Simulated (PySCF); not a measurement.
# H2O: NMR shifts at several levels of theory, part 2 of 2

PySCF 2.14.0. Atoms count from 0.

## 8. NMR shieldings: BP86/def2-SVPD

Job settings and geometry (Å):

```
{"job": {"kind": "nmr", "xc": "BP86", "basis": "def2-SVPD", "pop": false}, "charge": 0, "multiplicity": 1}
O      0.004291     0.378521    -0.002555
H     -0.768585    -0.189524    -0.011120
H      0.775774    -0.191535     0.001121
```

Level: GIAO BP86/def2-SVPD NMR shielding, non-relativistic, gas phase.

Log:

```text
coarse grid: 2328 points
cycle   1  E = -76.2621791106  dE =  4.806e-02  |g| = 7.115e-01  |ddm| = 1.401e+00
cycle   2  E = -75.8744858426  dE =  3.877e-01  |g| = 1.551e+00  |ddm| = 1.195e+00
cycle   3  E = -76.3590953102  dE = -4.846e-01  |g| = 4.311e-02  |ddm| = 8.376e-01
cycle   4  E = -76.3595565762  dE = -4.613e-04  |g| = 9.516e-03  |ddm| = 4.867e-02
cycle   5  E = -76.3595717780  dE = -1.520e-05  |g| = 2.254e-03  |ddm| = 5.230e-03
cycle   6  E = -76.3595727401  dE = -9.621e-07  |g| = 1.504e-04  |ddm| = 1.179e-03
final grid: 21952 points
cycle   7  E = -76.3807327753  dE = -1.256e-05  |g| = 2.318e-03  |ddm| = 1.321e-02
cycle   8  E = -76.3807305098  dE =  2.265e-06  |g| = 4.247e-03  |ddm| = 3.730e-03
cycle   9  E = -76.3807338138  dE = -3.304e-06  |g| = 2.273e-04  |ddm| = 2.396e-03
cycle  10  E = -76.3807338116  dE =  2.258e-09  |g| = 9.059e-06  |ddm| = 1.818e-04
cycle  11  E = -76.3807338116  dE = -1.604e-11  |g| = 2.384e-06  |ddm| = 6.741e-06
converged SCF energy = -76.3807338116

GIAO shielding tensors (ppm)
atom      isotropic    diamagn.    paramagn.     s11        s22        s33       span
  0 O      336.900     379.043     -42.143    309.042    330.596    371.062     62.021
  1 H       31.371      31.785      -0.415     24.428     25.917     43.766     19.339
  2 H       31.369      31.781      -0.411     24.427     25.917     43.764     19.337
```

Wall time 0.4 s (1 thread, shared host).

In short: δ O0 0.0, H1 0.46 ppm (means over like atoms).

## 9. Shielding tensors: OPBE/def2-SVPD

Job settings and geometry (Å):

```
{"job": {"kind": "nmr", "xc": "OPBE", "basis": "def2-SVPD", "pop": false}, "charge": 0, "multiplicity": 1}
O      0.004291     0.378521    -0.002555
H     -0.768585    -0.189524    -0.011120
H      0.775774    -0.191535     0.001121
```

Method: GIAO OPBE/def2-SVPD NMR shielding, non-relativistic, gas phase.

Log:

```text
coarse grid: 2328 points
cycle   1  E = -76.2345262307  dE =  3.163e-02  |g| = 6.758e-01  |ddm| = 1.412e+00
cycle   2  E = -75.8934099618  dE =  3.411e-01  |g| = 1.434e+00  |ddm| = 1.164e+00
cycle   3  E = -76.3239301302  dE = -4.305e-01  |g| = 3.845e-02  |ddm| = 8.125e-01
cycle   4  E = -76.3242855886  dE = -3.555e-04  |g| = 8.920e-03  |ddm| = 3.499e-02
cycle   5  E = -76.3243002225  dE = -1.463e-05  |g| = 1.584e-03  |ddm| = 6.470e-03
cycle   6  E = -76.3243007339  dE = -5.114e-07  |g| = 6.083e-05  |ddm| = 1.554e-03
final grid: 21952 points
cycle   7  E = -76.3450485622  dE =  7.608e-07  |g| = 1.374e-02  |ddm| = 3.343e-02
cycle   8  E = -76.3449566377  dE =  9.192e-05  |g| = 2.576e-02  |ddm| = 2.192e-02
cycle   9  E = -76.3450836105  dE = -1.270e-04  |g| = 3.038e-04  |ddm| = 1.450e-02
cycle  10  E = -76.3450836305  dE = -2.000e-08  |g| = 3.427e-05  |ddm| = 2.088e-04
cycle  11  E = -76.3450836308  dE = -2.349e-10  |g| = 2.854e-06  |ddm| = 1.966e-05
converged SCF energy = -76.3450836308

GIAO shielding tensors (ppm)
atom      isotropic    diamagn.    paramagn.     s11        s22        s33       span
  0 O      337.404     382.824     -45.420    309.695    332.905    369.611     59.916
  1 H       31.418      31.760      -0.341     24.413     25.930     43.911     19.498
  2 H       31.417      31.755      -0.338     24.412     25.930     43.909     19.497
```

Run time: 0.4 s. Hardware: 1 thread, shared host.

In short: δ O0 0.0, H1 0.42 ppm (means over like atoms).

## 10. Shielding tensors: KT2/def2-SVPD

Job settings and geometry (Å):

```
{"job": {"kind": "nmr", "xc": "KT2", "basis": "def2-SVPD", "pop": false}, "charge": 0, "multiplicity": 1}
O      0.004291     0.378521    -0.002555
H     -0.768585    -0.189524    -0.011120
H      0.775774    -0.191535     0.001121
```

Level: GIAO KT2/def2-SVPD NMR shielding, non-relativistic, gas phase.

Log:

```text
coarse grid: 2328 points
cycle   1  E = -77.2706119666  dE =  5.537e-02  |g| = 7.376e-01  |ddm| = 1.422e+00
cycle   2  E = -76.8708306086  dE =  3.998e-01  |g| = 1.551e+00  |ddm| = 1.257e+00
cycle   3  E = -77.3776730876  dE = -5.068e-01  |g| = 3.916e-02  |ddm| = 8.762e-01
cycle   4  E = -77.3781170409  dE = -4.440e-04  |g| = 9.112e-03  |ddm| = 4.891e-02
cycle   5  E = -77.3781309570  dE = -1.392e-05  |g| = 2.305e-03  |ddm| = 4.349e-03
cycle   6  E = -77.3781320103  dE = -1.053e-06  |g| = 1.206e-04  |ddm| = 1.298e-03
final grid: 21952 points
cycle   7  E = -77.4137544808  dE = -2.706e-05  |g| = 7.880e-03  |ddm| = 2.565e-02
cycle   8  E = -77.4137247089  dE =  2.977e-05  |g| = 1.471e-02  |ddm| = 1.266e-02
cycle   9  E = -77.4137658650  dE = -4.116e-05  |g| = 3.284e-04  |ddm| = 8.429e-03
cycle  10  E = -77.4137658900  dE = -2.504e-08  |g| = 4.390e-05  |ddm| = 2.401e-04
cycle  11  E = -77.4137658904  dE = -3.516e-10  |g| = 1.239e-06  |ddm| = 2.388e-05
converged SCF energy = -77.4137658904

GIAO shielding tensors (ppm)
atom      isotropic    diamagn.    paramagn.     s11        s22        s33       span
  0 O      335.900     379.514     -43.614    309.025    331.027    367.646     58.621
  1 H       31.364      31.955      -0.591     24.456     25.979     43.656     19.200
  2 H       31.363      31.951      -0.588     24.456     25.978     43.654     19.199
```

Wall time 0.4 s (1 thread, shared host).

In short: δ O0 0.0, H1 0.42 ppm (means over like atoms).

## 11. Nuclear shieldings: KT3/def2-SVPD

Job settings and geometry (Å):

```
{"job": {"kind": "nmr", "xc": "KT3", "basis": "def2-SVPD", "pop": false}, "charge": 0, "multiplicity": 1}
O      0.004291     0.378521    -0.002555
H     -0.768585    -0.189524    -0.011120
H      0.775774    -0.191535     0.001121
```

Method: GIAO KT3/def2-SVPD NMR shielding, non-relativistic, gas phase.

Log:

```text
coarse grid: 2328 points
cycle   1  E = -77.2048885924  dE =  5.253e-02  |g| = 7.404e-01  |ddm| = 1.435e+00
cycle   2  E = -76.7574458163  dE =  4.474e-01  |g| = 1.606e+00  |ddm| = 1.314e+00
cycle   3  E = -77.3132579554  dE = -5.558e-01  |g| = 3.939e-02  |ddm| = 9.269e-01
cycle   4  E = -77.3136990686  dE = -4.411e-04  |g| = 9.336e-03  |ddm| = 3.808e-02
cycle   5  E = -77.3137154050  dE = -1.634e-05  |g| = 1.968e-03  |ddm| = 6.855e-03
cycle   6  E = -77.3137162381  dE = -8.331e-07  |g| = 3.854e-05  |ddm| = 1.900e-03
final grid: 21952 points
cycle   7  E = -77.3466120268  dE = -1.694e-05  |g| = 1.212e-02  |ddm| = 3.218e-02
cycle   8  E = -77.3465385622  dE =  7.346e-05  |g| = 2.280e-02  |ddm| = 1.963e-02
cycle   9  E = -77.3466393608  dE = -1.008e-04  |g| = 3.942e-04  |ddm| = 1.322e-02
cycle  10  E = -77.3466393959  dE = -3.513e-08  |g| = 5.170e-05  |ddm| = 2.695e-04
cycle  11  E = -77.3466393965  dE = -5.255e-10  |g| = 1.048e-06  |ddm| = 3.050e-05
converged SCF energy = -77.3466393965

GIAO shielding tensors (ppm)
atom      isotropic    diamagn.    paramagn.     s11        s22        s33       span
  0 O      333.779     380.749     -46.969    306.087    329.548    365.703     59.616
  1 H       31.471      32.098      -0.627     24.592     26.157     43.665     19.073
  2 H       31.470      32.094      -0.624     24.591     26.156     43.663     19.072
```

It took 0.4 s on 1 thread, shared host.

In short: δ O0 0.0, H1 0.49 ppm (means over like atoms).

## 12. Nuclear shieldings: B97-D/def2-SVPD

Job settings and geometry (Å):

```
{"job": {"kind": "nmr", "xc": "B97-D", "basis": "def2-SVPD", "pop": false}, "charge": 0, "multiplicity": 1}
O      0.004291     0.378521    -0.002555
H     -0.768585    -0.189524    -0.011120
H      0.775774    -0.191535     0.001121
```

Method: GIAO B97-D/def2-SVPD NMR shielding, non-relativistic, gas phase.

Log:

```text
coarse grid: 2328 points
cycle   1  E = -76.2169217303  dE =  4.890e-02  |g| = 7.237e-01  |ddm| = 1.413e+00
cycle   2  E = -75.8140079165  dE =  4.029e-01  |g| = 1.560e+00  |ddm| = 1.217e+00
cycle   3  E = -76.3186340849  dE = -5.046e-01  |g| = 4.254e-02  |ddm| = 8.593e-01
cycle   4  E = -76.3190939823  dE = -4.599e-04  |g| = 9.373e-03  |ddm| = 3.726e-02
cycle   5  E = -76.3191091391  dE = -1.516e-05  |g| = 2.095e-03  |ddm| = 4.913e-03
cycle   6  E = -76.3191100112  dE = -8.721e-07  |g| = 3.093e-05  |ddm| = 1.317e-03
final grid: 21952 points
cycle   7  E = -76.3398891533  dE = -1.654e-05  |g| = 1.545e-03  |ddm| = 2.260e-02
cycle   8  E = -76.3398883524  dE =  8.009e-07  |g| = 2.609e-03  |ddm| = 2.519e-03
cycle   9  E = -76.3398896116  dE = -1.259e-06  |g| = 2.377e-04  |ddm| = 1.539e-03
cycle  10  E = -76.3398896236  dE = -1.200e-08  |g| = 2.421e-05  |ddm| = 1.644e-04
cycle  11  E = -76.3398896237  dE = -1.079e-10  |g| = 2.053e-06  |ddm| = 1.363e-05
converged SCF energy = -76.3398896237

GIAO shielding tensors (ppm)
atom      isotropic    diamagn.    paramagn.     s11        s22        s33       span
  0 O      335.338     380.588     -45.250    307.123    329.333    369.558     62.435
  1 H       31.394      31.803      -0.409     24.468     26.001     43.715     19.247
  2 H       31.393      31.799      -0.406     24.467     26.000     43.712     19.246
```

Wall time 0.4 s (1 thread, shared host).

This run: δ O0 0.0, H1 0.62 ppm (means over like atoms).

## 13. NMR shieldings: B3LYP/def2-SVPD

Job settings and geometry (Å):

```
{"job": {"kind": "nmr", "xc": "B3LYP", "basis": "def2-SVPD", "pop": false}, "charge": 0, "multiplicity": 1}
O      0.004291     0.378521    -0.002555
H     -0.768585    -0.189524    -0.011120
H      0.775774    -0.191535     0.001121
```

Method: GIAO B3LYP/def2-SVPD NMR shielding, non-relativistic, gas phase.

Log:

```text
coarse grid: 2328 points
cycle   1  E = -76.2834992020  dE =  4.725e-03  |g| = 6.496e-01  |ddm| = 1.381e+00
cycle   2  E = -76.1179936565  dE =  1.655e-01  |g| = 1.127e+00  |ddm| = 9.782e-01
cycle   3  E = -76.3642704148  dE = -2.463e-01  |g| = 3.235e-02  |ddm| = 6.156e-01
cycle   4  E = -76.3644882795  dE = -2.179e-04  |g| = 5.889e-03  |ddm| = 2.590e-02
cycle   5  E = -76.3644940889  dE = -5.809e-06  |g| = 8.742e-04  |ddm| = 3.181e-03
final grid: 21952 points
cycle   6  E = -76.3803084836  dE = -9.336e-06  |g| = 6.052e-04  |ddm| = 9.672e-03
cycle   7  E = -76.3803085241  dE = -4.046e-08  |g| = 4.692e-04  |ddm| = 7.586e-04
cycle   8  E = -76.3803085536  dE = -2.956e-08  |g| = 2.457e-04  |ddm| = 3.848e-04
cycle   9  E = -76.3803085647  dE = -1.105e-08  |g| = 7.685e-06  |ddm| = 1.388e-04
cycle  10  E = -76.3803085647  dE = -1.401e-11  |g| = 1.605e-06  |ddm| = 6.449e-06
converged SCF energy = -76.3803085647

GIAO shielding tensors (ppm)
atom      isotropic    diamagn.    paramagn.     s11        s22        s33       span
  0 O      336.578     378.974     -42.396    309.313    328.749    371.671     62.358
  1 H       31.165      31.709      -0.544     24.158     25.605     43.733     19.576
  2 H       31.164      31.705      -0.540     24.157     25.604     43.731     19.574
```

Run time: 0.3 s. Hardware: 1 thread, shared host.

In short: δ O0 0.0, H1 0.83 ppm (means over like atoms).

## 14. Run by run: NMR shifts

Isotropic shieldings (ppm), means over like atoms, with basis size and wall time:

```
            run     H1     O0  functions   time
X3LYP/6-31++G**  31.08  336.2         30  0.2 s
 PW91/6-31++G**  31.25  336.8         30  0.3 s
   HF/def2-SVPD  30.74  336.8         39  0.1 s
  LDA/def2-SVPD  30.85  344.2         39  0.2 s
  PBE/def2-SVPD  31.33  337.8         39  0.4 s
 BLYP/def2-SVPD  31.37  335.7         39  0.4 s
 BP86/def2-SVPD  31.37  336.9         39  0.4 s
 OPBE/def2-SVPD  31.42  337.4         39  0.4 s
  KT2/def2-SVPD  31.36  335.9         39  0.4 s
  KT3/def2-SVPD  31.47  333.8         39  0.4 s
B97-D/def2-SVPD  31.39  335.3         39  0.4 s
B3LYP/def2-SVPD  31.16  336.6         39  0.3 s
```

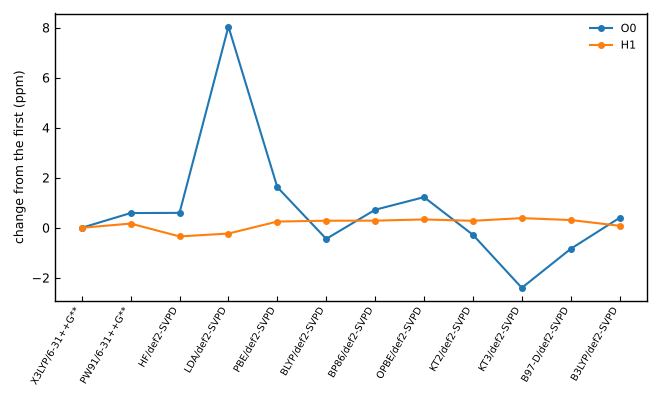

How the tabulated atoms move from run to run.

## 15. Outcome

The summary covers parts 1 to 2.

| quantity | value |
| --- | --- |
| 1H shifts against TMS (X3LYP/6-31++G**, means over atoms taken as alike) | 0.87 ppm |
| shieldings of O (X3LYP/6-31++G**) | O0 336.2 ppm |
| range of the shielding of O0 | 333.8 to 344.2 ppm |

Single values in the summary come from the first run of each kind that ended normally (X3LYP/6-31++G**), which need not be the best level. At X3LYP/6-31++G**: The widest tensor belongs to O0: span 49 ppm, with a paramagnetic part of -51 ppm. Across the 12 runs the shielding of O0 moves most, between 333.8 (KT3/def2-SVPD) and 344.2 ppm (LDA/def2-SVPD).
